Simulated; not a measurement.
# CH7BOSi2: energies of removing a hydrogen from a Python script

The task is energies of removing a hydrogen, for CH7BOSi2.

Computed with an electronic-structure code through its Python package. Level of theory: CAM-B3LYP/6-31G*.

## Step 1: The system

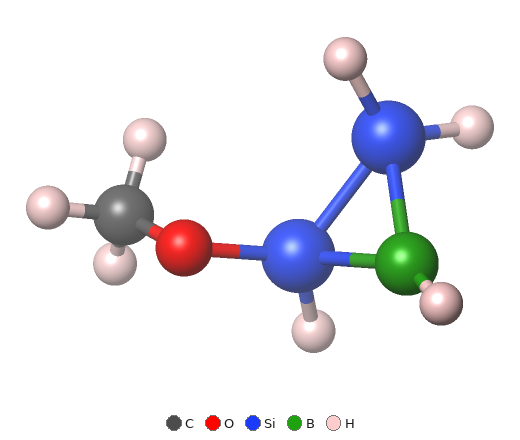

The structure that the script starts from, seen from a chosen angle (carbon dark grey, oxygen red, silicon blue, boron green, hydrogen pink).

No structure file is read: the coordinates are typed or built in the script.

## Step 2: Script

bde_ch7bosi2.py reads:

```python
"""X-H bond energies of CH7BOSi2 without relaxation."""

import logging
import sys

import dft as az
from ase import Atoms

logging.basicConfig(stream=sys.stdout, format="%(name)s: %(message)s")
log = logging.getLogger("run")
log.setLevel(logging.INFO)

params = {
    "basis_set": "6-31G*",
    "xc": "cam_b3lyp",
}


def energy_of(molecule, charge=0, unpaired=0):
    calc = molecule.calculation().basis(gaussian=params["basis_set"]).functional(params["xc"])
    if charge:
        calc = calc.charge(charge)
    if unpaired:
        calc = calc.spin("collinear", total=unpaired)
    return calc.run().report["free_energy_ev"]

def without(molecule, index):
    rest = az.Crystal.molecule()
    for i, site in enumerate(molecule.cartesian_sites):
        if i != index:
            rest = rest.atom(site.symbol, site.position_ang)
    return rest


def main() -> None:
    atoms = Atoms(["C", "O", "Si", "B", "Si", "H", "H", "H", "H", "H", "H", "H"], positions=[
        (-1.6189, -0.0215, 1.3636),
        (-0.5759, 0.82, 0.9815),
        (0.6172, -0.2026, 0.3027),
        (2.0032, 0.859, -0.8338),
        (0.594, -0.3724, -1.7528),
        (-1.388, -0.6963, 2.1387),
        (-2.4251, 0.6828, 1.7837),
        (-2.0746, -0.4728, 0.463),
        (1.2928, -1.1845, 1.2303),
        (2.8128, 1.631, -0.8905),
        (-0.4426, 0.4161, -2.4228),
        (1.2822, -1.514, -2.3294),
    ])
    system = az.Crystal.molecule_from_ase(atoms)

    whole = energy_of(system, 0)
    hydrogen = energy_of(az.Crystal.molecule().atom("H", (0, 0, 0)), 0, 1)
    log.info(f"E(molecule) = {whole:.5f} eV, E(H) = {hydrogen:.5f} eV")
    for index in [7, 8, 9]:
        radical = energy_of(without(system, index), 0, 1)
        log.info(f"H{index}: homolysis {23.060548 * (radical + hydrogen - whole):.1f} kcal/mol")
        anion = energy_of(without(system, index), -1)
        log.info(f"H{index}: loss of a proton {23.060548 * (anion - whole):.1f} kcal/mol")


if __name__ == "__main__":
    main()
```

## Step 3: The calls as engine input

The engine receives this input (first run):

```yaml
crystal:
  periodic: [false, false, false]
  atoms:
    - { symbol: C, position_ang: [-1.6189, -0.0215, 1.3636] }
    - { symbol: O, position_ang: [-0.5759, 0.82, 0.9815] }
    - { symbol: Si, position_ang: [0.6172, -0.2026, 0.3027] }
    - { symbol: B, position_ang: [2.0032, 0.859, -0.8338] }
    - { symbol: Si, position_ang: [0.594, -0.3724, -1.7528] }
    - { symbol: H, position_ang: [-1.388, -0.6963, 2.1387] }
    - { symbol: H, position_ang: [-2.4251, 0.6828, 1.7837] }
    - { symbol: H, position_ang: [-2.0746, -0.4728, 0.463] }
    - { symbol: H, position_ang: [1.2928, -1.1845, 1.2303] }
    - { symbol: H, position_ang: [2.8128, 1.631, -0.8905] }
    - { symbol: H, position_ang: [-0.4426, 0.4161, -2.4228] }
    - { symbol: H, position_ang: [1.2822, -1.514, -2.3294] }
basis:
  gaussian:
    orbitals: "6-31G*"
hamiltonian:
  xc: cam_b3lyp
```

## Step 4: Running it

Command:

```
python bde_ch7bosi2.py
```

Log:

```text
run: E(molecule) = -19623.50890 eV, E(H) = -13.51936 eV
run: H7: homolysis 106.8 kcal/mol
run: H7: loss of a proton 424.0 kcal/mol
run: H8: homolysis 80.3 kcal/mol
run: H8: loss of a proton 366.7 kcal/mol
run: H9: homolysis 107.2 kcal/mol
run: H9: loss of a proton 407.6 kcal/mol
```

It took 83 s on 1 thread of Arm Neoverse V1, shared host; peak memory 0.39 GiB.

## Step 5: What changed from run to run

The engine's inputs for some of the other runs:

Run 2, against run 1:

```diff
@@ -4,12 +4 @@
-    - { symbol: C, position_ang: [-1.6189, -0.0215, 1.3636] }
-    - { symbol: O, position_ang: [-0.5759, 0.82, 0.9815] }
-    - { symbol: Si, position_ang: [0.6172, -0.2026, 0.3027] }
-    - { symbol: B, position_ang: [2.0032, 0.859, -0.8338] }
-    - { symbol: Si, position_ang: [0.594, -0.3724, -1.7528] }
-    - { symbol: H, position_ang: [-1.388, -0.6963, 2.1387] }
-    - { symbol: H, position_ang: [-2.4251, 0.6828, 1.7837] }
-    - { symbol: H, position_ang: [-2.0746, -0.4728, 0.463] }
-    - { symbol: H, position_ang: [1.2928, -1.1845, 1.2303] }
-    - { symbol: H, position_ang: [2.8128, 1.631, -0.8905] }
-    - { symbol: H, position_ang: [-0.4426, 0.4161, -2.4228] }
-    - { symbol: H, position_ang: [1.2822, -1.514, -2.3294] }
+    - { symbol: H, position_ang: [0.0, 0.0, 0.0] }
@@ -20,0 +10,3 @@
+magnetization:
+  spin_polarized: true
+  initial_magnetization: 1.0
```

Run 5, against run 1:

```diff
@@ -12 +11,0 @@
-    - { symbol: H, position_ang: [1.2928, -1.1845, 1.2303] }
@@ -20,0 +20,3 @@
+magnetization:
+  spin_polarized: true
+  initial_magnetization: 1.0
```

Run 8, against run 1:

```diff
@@ -13 +12,0 @@
-    - { symbol: H, position_ang: [2.8128, 1.631, -0.8905] }
@@ -20,0 +20 @@
+total_charge: -1.0
```

## Step 6: What the script built

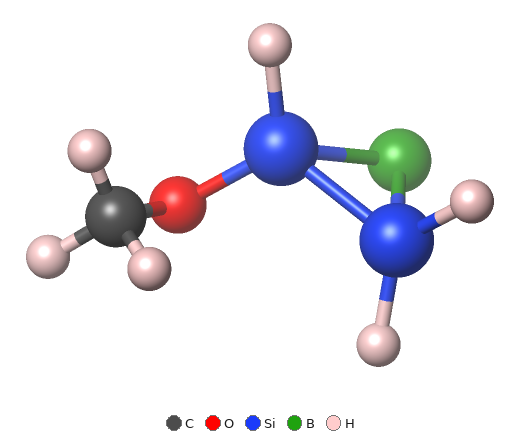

The system of run 8 as the script built it (11 atoms; carbon dark grey, oxygen red, silicon blue, boron green, hydrogen pink).

## Step 7: Run by run

From the records of these 8 runs:

```tsv
run	system	unpaired or total moment	energy (eV)	<S²>	SCF cycles	CPU time (s)
1	CH7BOSi2	not set	-19623.5089	0.00	23	5.8
2	H	1	-13.5194	0.75	8	0.08
3	CH6BOSi2	1	-19605.3585	0.75	45	19
4	CH6BOSi2, charge -1	not set	-19605.1207	0.00	27	6
5	CH6BOSi2	1	-19606.5088	0.82	50	17
6	CH6BOSi2, charge -1	not set	-19607.6053	0.00	23	5.6
7	CH6BOSi2	1	-19605.3418	0.76	59	23
8	CH6BOSi2, charge -1	not set	-19605.8326	0.00	28	6.6
```

Totals carry meaning only in balanced differences at one level of theory.

## Step 8: Outcome

| quantity | value |
| --- | --- |
| weakest bond to hydrogen among those tried (homolysis) | H8 (counted from 0), 80.3 kcal/mol |
| easiest loss of a proton among those tried | H8, 366.7 kcal/mol |
| runs compared | 8 |

**Reading.** Atoms are numbered as in the script, from 0. The fragments aren't relaxed and zero-point energy is left out, so these aren't bond dissociation enthalpies. Losing a bare proton in the gas phase costs far more than homolysis, as charges must be parted. All 8 runs converged, in 8 to 59 cycles. The geometry is a force-field or estimated start, not a minimum of this method, and the basis set is short of its limit. All parts are taken at fixed geometry, without zero-point energy. Anions want diffuse functions, which this basis lacks.
